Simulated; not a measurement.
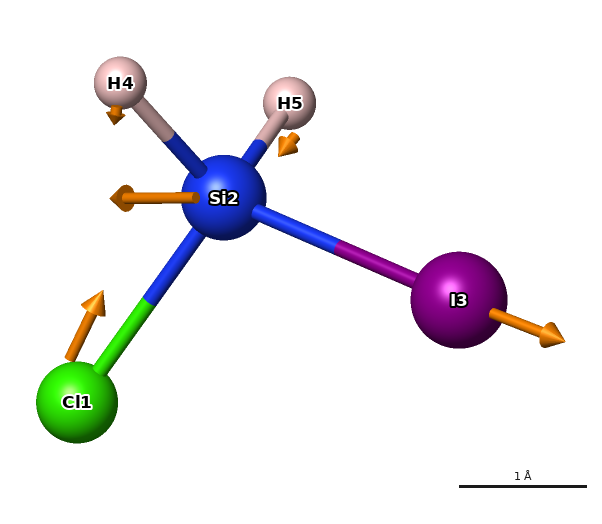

Arrows show the forces on the atoms, 0.9 Å of arrow for 1 eV/Å; forces under a tenth of the largest aren't drawn. Level of theory: r2SCAN-D4/def2-TZVPP.

Q: On which atom is the force largest, and how large is it?

A: On Si2: 1.06 eV/Å.

Q: Along which bond is the force strongest?

A: Si2–I3, now 2.369 Å: the forces push its atoms apart, so a first step downhill lengthens it.

List the force components in the frame of the picture (x right, y up, z towards the viewer), in eV/Å.

```
atom     Fx     Fy     Fz
 Cl1   0.29   0.61   0.18
 Si2  −0.76  −0.01  −0.73
  I3   0.64  −0.25   0.48
  H4  −0.03  −0.17  −0.04
  H5  −0.15  −0.18   0.11
```

Time and hardware: the r2SCAN-D4/def2-TZVPP run behind this (5 atoms in its input) took 3.2 s of wall time on 4 threads (processor not recorded). The program was a development build.
